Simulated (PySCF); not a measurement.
# C₂H₆OZn: property calculation

C₂H₆OZn, SMILES C[CH2][Zn][OH], computed with HF/def2-TZVP, RHF (PySCF 2.14.0).

The geometry comes from this level: PBE0-D4/def2-TZVP.

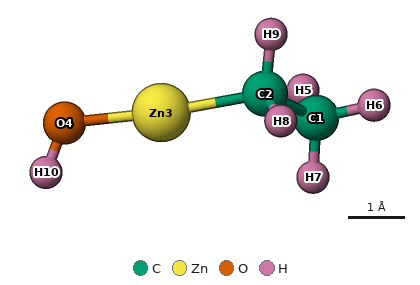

*The structure as given in the input (ball-and-stick view, seen at a tilt; atoms are numbered from 1 in the order of the input). Sticks mark near contacts.*

The input (job.py)
```python
import numpy
from pyscf import gto, scf, lo

system = gto.Mole()
system.atom = 'mol.xyz'
system.max_memory = 1860
system.basis = 'def2-tzvp'
system.charge = 0
system.verbose = 3
system.build()

mf = system.RHF()
mf.conv_tol = 0.0001
mf.kernel()

etot = mf.e_tot
print('E = %.10f Eh' % etot)
mf.analyze()
quad = mf.quad_moment()
occ = mf.mo_coeff[:, mf.mo_occ > 0]
iaos = lo.vec_lowdin(lo.iao.iao(system, occ), mf.get_ovlp())
c = iaos.T @ mf.get_ovlp() @ occ
pop_iao, q_iao = scf.hf.mulliken_pop(lo.iao.reference_mol(system), (c * mf.mo_occ[mf.mo_occ > 0]) @ c.T, numpy.eye(c.shape[0]), verbose=0)
print('IAO charges', numpy.round(q_iao, 4))
```

File mol.xyz
```
10

C     -0.702800     1.086900     0.737200
C     -0.240600    -0.368300     0.708300
Zn     0.632000    -0.926700    -0.924300
O      1.337700    -1.517900    -2.449600
H     -1.418800     1.305200    -0.059100
H     -1.192500     1.332300     1.685500
H      0.130700     1.783800     0.617800
H      0.449900    -0.564100     1.534900
H     -1.091100    -1.040000     0.865400
H      2.178600    -1.142600    -2.713300
```

Command:
```bash
OMP_NUM_THREADS=1 python job.py
```

Output
```
converged SCF energy = -1931.95704640542
E = -1931.9570464054 Eh
**** MO energy ****
MO #1   energy= -353.313491914433  occ= 2
MO #2   energy= -44.3755589093228  occ= 2
MO #3   energy= -38.9411050315355  occ= 2
MO #4   energy= -38.9408778254432  occ= 2
MO #5   energy= -38.9357338679034  occ= 2
MO #6   energy= -20.5014141052149  occ= 2
MO #7   energy= -11.2152440591524  occ= 2
MO #8   energy= -11.2033481701571  occ= 2
MO #9   energy= -5.65303615718864  occ= 2
MO #10  energy= -3.85875569353187  occ= 2
MO #11  energy= -3.85823586759059  occ= 2
MO #12  energy= -3.85473198914565  occ= 2
MO #13  energy= -1.2549828756562   occ= 2
MO #14  energy= -1.00783147833967  occ= 2
MO #15  energy= -0.837800820941552 occ= 2
MO #16  energy= -0.805454684266999 occ= 2
MO #17  energy= -0.80388433461281  occ= 2
MO #18  energy= -0.803722888376987 occ= 2
MO #19  energy= -0.802660812716033 occ= 2
MO #20  energy= -0.779308993105848 occ= 2
MO #21  energy= -0.598828077004392 occ= 2
MO #22  energy= -0.591429111448611 occ= 2
MO #23  energy= -0.568856460524968 occ= 2
MO #24  energy= -0.506677175071273 occ= 2
MO #25  energy= -0.484562820270326 occ= 2
MO #26  energy= -0.467734750373564 occ= 2
MO #27  energy= -0.445587432817007 occ= 2
MO #28  energy= -0.377141891602548 occ= 2
MO #29  energy= 0.0736754006160583 occ= 0
MO #30  energy= 0.0883233715384372 occ= 0
MO #31  energy= 0.0906365083905164 occ= 0
MO #32  energy= 0.137375920581889  occ= 0
MO #33  energy= 0.190322279033442  occ= 0
MO #34  energy= 0.204954316945393  occ= 0
MO #35  energy= 0.209307866125522  occ= 0
MO #36  energy= 0.227065117349141  occ= 0
MO #37  energy= 0.240667081424733  occ= 0
MO #38  energy= 0.266464480177278  occ= 0
MO #39  energy= 0.286838011822819  occ= 0
MO #40  energy= 0.295806121892952  occ= 0
MO #41  energy= 0.320381569491098  occ= 0
MO #42  energy= 0.325320164886594  occ= 0
MO #43  energy= 0.344885589322695  occ= 0
MO #44  energy= 0.349220613389688  occ= 0
MO #45  energy= 0.383639733092953  occ= 0
MO #46  energy= 0.395742827202642  occ= 0
MO #47  energy= 0.434492954024131  occ= 0
MO #48  energy= 0.44575538913599   occ= 0
MO #49  energy= 0.457589903837556  occ= 0
MO #50  energy= 0.536454997343123  occ= 0
MO #51  energy= 0.551939292532739  occ= 0
MO #52  energy= 0.559998010277207  occ= 0
MO #53  energy= 0.574670619240047  occ= 0
MO #54  energy= 0.617512952584799  occ= 0
MO #55  energy= 0.633186397613093  occ= 0
MO #56  energy= 0.639585269061093  occ= 0
MO #57  energy= 0.656680839295637  occ= 0
MO #58  energy= 0.686518301623381  occ= 0
MO #59  energy= 0.703258056800739  occ= 0
MO #60  energy= 0.727720148217158  occ= 0
MO #61  energy= 0.740771096114254  occ= 0
MO #62  energy= 0.776251111024164  occ= 0
MO #63  energy= 0.80754777449855   occ= 0
MO #64  energy= 0.855352609622206  occ= 0
MO #65  energy= 0.871294793472283  occ= 0
MO #66  energy= 0.952842636916448  occ= 0
MO #67  energy= 0.985845474551155  occ= 0
MO #68  energy= 0.994523488442073  occ= 0
MO #69  energy= 1.06183793940208   occ= 0
MO #70  energy= 1.06855351679564   occ= 0
MO #71  energy= 1.1427149358671    occ= 0
MO #72  energy= 1.23771026395989   occ= 0
MO #73  energy= 1.25763172168405   occ= 0
MO #74  energy= 1.26951103305701   occ= 0
MO #75  energy= 1.30759169947023   occ= 0
MO #76  energy= 1.35081990966284   occ= 0
MO #77  energy= 1.44266273886623   occ= 0
MO #78  energy= 1.47021224573384   occ= 0
MO #79  energy= 1.48772998257487   occ= 0
MO #80  energy= 1.54057408005962   occ= 0
MO #81  energy= 1.59363367181414   occ= 0
MO #82  energy= 1.71476206802244   occ= 0
MO #83  energy= 1.75732636440127   occ= 0
MO #84  energy= 1.77501327279254   occ= 0
MO #85  energy= 1.80941043212981   occ= 0
MO #86  energy= 1.82279282956779   occ= 0
MO #87  energy= 1.82997233215012   occ= 0
MO #88  energy= 1.84300856269485   occ= 0
MO #89  energy= 1.87559324425393   occ= 0
MO #90  energy= 1.94289751444606   occ= 0
MO #91  energy= 2.00452657229546   occ= 0
MO #92  energy= 2.025908709523     occ= 0
MO #93  energy= 2.06823695070007   occ= 0
MO #94  energy= 2.07490764357778   occ= 0
MO #95  energy= 2.11433148307679   occ= 0
MO #96  energy= 2.1838601397133    occ= 0
MO #97  energy= 2.19471724151094   occ= 0
MO #98  energy= 2.26332071976579   occ= 0
MO #99  energy= 2.31814735345224   occ= 0
MO #100 energy= 2.35702131096224   occ= 0
MO #101 energy= 2.41114628898593   occ= 0
MO #102 energy= 2.47633370814147   occ= 0
MO #103 energy= 2.52106347954538   occ= 0
MO #104 energy= 2.6252772192805    occ= 0
MO #105 energy= 2.63681906506226   occ= 0
MO #106 energy= 2.64573703883404   occ= 0
MO #107 energy= 2.69055820356447   occ= 0
MO #108 energy= 2.70050975823542   occ= 0
MO #109 energy= 2.70911225616567   occ= 0
MO #110 energy= 2.75740219317669   occ= 0
MO #111 energy= 2.81278034428272   occ= 0
MO #112 energy= 2.82211120597156   occ= 0
MO #113 energy= 2.83544434422771   occ= 0
MO #114 energy= 2.87757368548867   occ= 0
MO #115 energy= 2.88402353370559   occ= 0
MO #116 energy= 2.93710532747388   occ= 0
MO #117 energy= 2.94334702423982   occ= 0
MO #118 energy= 3.01548865734221   occ= 0
MO #119 energy= 3.08304038771643   occ= 0
MO #120 energy= 3.10382893360183   occ= 0
MO #121 energy= 3.12195857908431   occ= 0
MO #122 energy= 3.23575592086827   occ= 0
MO #123 energy= 3.26035099325988   occ= 0
MO #124 energy= 3.31421706205406   occ= 0
MO #125 energy= 3.38416549341921   occ= 0
MO #126 energy= 3.40786366963613   occ= 0
MO #127 energy= 3.43580526636179   occ= 0
MO #128 energy= 3.53281100804346   occ= 0
MO #129 energy= 3.55107755408314   occ= 0
MO #130 energy= 3.58288197546099   occ= 0
MO #131 energy= 3.61121170850574   occ= 0
MO #132 energy= 3.64405325536678   occ= 0
MO #133 energy= 3.68887957391111   occ= 0
MO #134 energy= 3.77131654622573   occ= 0
MO #135 energy= 3.80574377806871   occ= 0
MO #136 energy= 3.85773009776363   occ= 0
MO #137 energy= 3.9515961014441    occ= 0
MO #138 energy= 4.09626920967892   occ= 0
MO #139 energy= 4.19623681422171   occ= 0
MO #140 energy= 4.21249993514202   occ= 0
MO #141 energy= 4.25254614353673   occ= 0
MO #142 energy= 4.25447305152719   occ= 0
MO #143 energy= 4.34309308507823   occ= 0
MO #144 energy= 4.58470025974587   occ= 0
MO #145 energy= 4.68957242597519   occ= 0
MO #146 energy= 4.75659929892984   occ= 0
MO #147 energy= 4.77966372329062   occ= 0
MO #148 energy= 4.8152259743754    occ= 0
MO #149 energy= 4.95093498462806   occ= 0
MO #150 energy= 5.1406407896331    occ= 0
MO #151 energy= 5.38422096503522   occ= 0
MO #152 energy= 5.39372973190298   occ= 0
MO #153 energy= 5.45704293599373   occ= 0
MO #154 energy= 5.51884549793804   occ= 0
MO #155 energy= 5.62750859763923   occ= 0
MO #156 energy= 5.67286162257735   occ= 0
MO #157 energy= 5.75682492578409   occ= 0
MO #158 energy= 5.81699722987685   occ= 0
MO #159 energy= 5.90651301683372   occ= 0
MO #160 energy= 5.96387260840365   occ= 0
MO #161 energy= 6.13644583820981   occ= 0
MO #162 energy= 6.73905956970626   occ= 0
MO #163 energy= 6.87588056575186   occ= 0
MO #164 energy= 6.94159815155684   occ= 0
MO #165 energy= 6.94983116860944   occ= 0
MO #166 energy= 7.04073202975448   occ= 0
MO #167 energy= 7.0570315102712    occ= 0
MO #168 energy= 7.05711645449077   occ= 0
MO #169 energy= 7.07022352397894   occ= 0
MO #170 energy= 7.07363988364869   occ= 0
MO #171 energy= 7.13582649267999   occ= 0
MO #172 energy= 7.14611554664608   occ= 0
MO #173 energy= 7.49646137937546   occ= 0
MO #174 energy= 7.55194075911861   occ= 0
MO #175 energy= 23.3698813657526   occ= 0
MO #176 energy= 23.4266698903508   occ= 0
MO #177 energy= 44.9331156259754   occ= 0
 ** Mulliken atomic charges  **
charge of    0C =     -0.26331
charge of    1C =     -0.65804
charge of    2Zn =      1.27053
charge of    3O =     -1.09457
charge of    4H =      0.08444
charge of    5H =      0.08456
charge of    6H =      0.08258
charge of    7H =      0.08404
charge of    8H =      0.08527
charge of    9H =      0.32451
Dipole moment(X, Y, Z, Debye):  0.54637,  1.25629,  1.47080
Traceless quadrupole moment (Debye*A):

IAO charges [-0.3491 -0.7782  1.3746 -1.1497  0.1127  0.1116  0.1107  0.1115  0.1128
  0.3432]
```

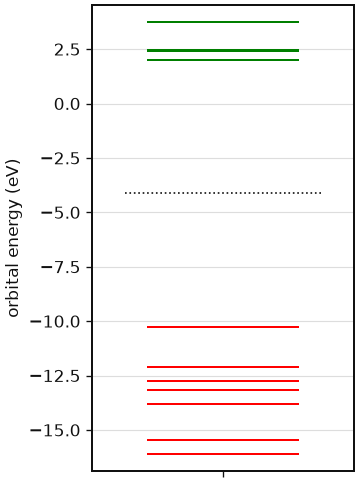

*Orbital energies near the frontier; the dotted line parts filled from empty levels, and levels within 0.02 eV of each other stand side by side.*

Highest filled −10.26 eV, lowest empty 2.00 eV, 12.26 eV apart.

Key numbers

- outcome: converged
- total energy: −1931.957046 hartree
- basis functions: 177
- HOMO: −10.26 eV
- LUMO: 2.00 eV
- dipole moment: 2.01 D
- hardware: 1 thread of Arm Neoverse V1, 24 GiB of memory available, shared host
- wall time: 11 s
- peak memory: 1.1 GiB
